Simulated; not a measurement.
# 1T-SnSSe 4 layers: how its atoms lie

1T-SnSSe 4 layers; a = 3.752 Å in the plane. This is the relaxed structure, by PBE with D3(BJ) dispersion.

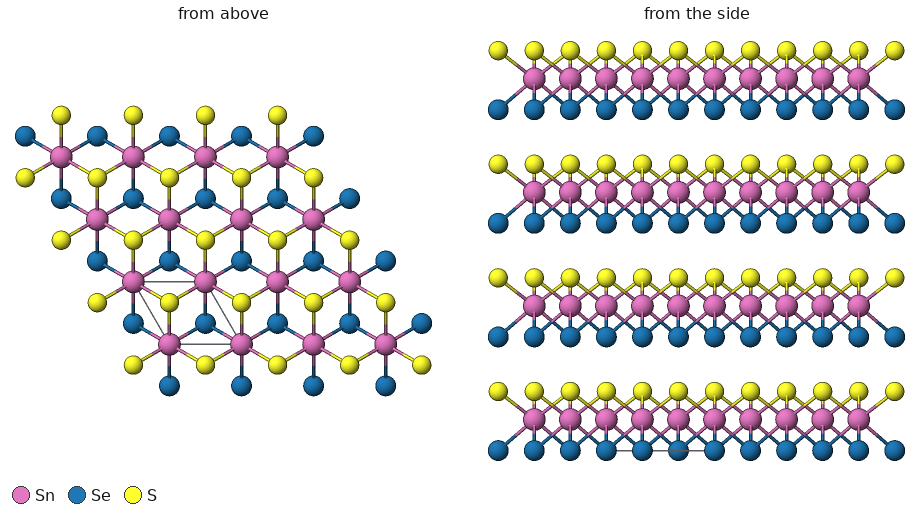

Four layers lie on one another. The gap between them, from the highest nuclei of one to the lowest of the next, measures 2.84 Å, and no bonds cross it. The closest atoms on its two sides are 3.57 Å apart. Each Sn has three Se and three S neighbours, 2.61–2.70 Å away, at the corners of an octahedron. Seen from above, the upper and lower neighbours of Sn show at different places, turned by about 60°, which tells the octahedron from a prism.

Measured cost: 25 min on 4 threads of Intel Xeon at 2.50GHz (Skylake/Cascade Lake), shared host (cell relaxation, PBE-D3(BJ), SnSeS, 12 atoms, k-mesh 12×12×1, cutoff 420 eV).
